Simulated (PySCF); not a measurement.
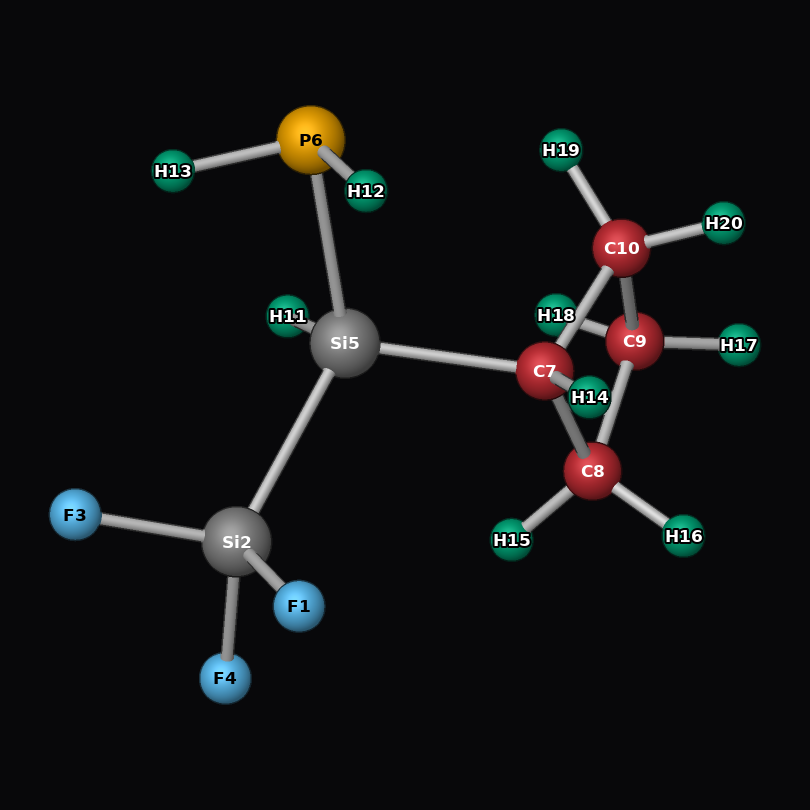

The questions are on isotropic NMR shieldings of the Si atoms. The geometry was computed by an optimisation with GFN2-xTB. No frequency run is at hand to confirm it as a minimum. Level of theory: GIAO PBE0/pcSseg-1 NMR shielding, non-relativistic, gas phase (PySCF 2.14.0).

List the isotropic NMR shieldings of the Si atoms.

| atom | σ (ppm) |
| --- | --- |
| Si2 | 391.6 |
| Si5 | 405.1 |

The geometry is semi-empirical. Around P, Si such bond lengths and angles can be off by a tenth of an ångström or more and by several degrees, and values that hang on the shape move with them.

Cost: the PBE0/pcSseg-1 NMR shielding run behind this (20 atoms in its input) took 1.7 min on one thread of Arm Neoverse N1, with a peak memory of 1.2 GiB. The host was shared, so the time is rough.
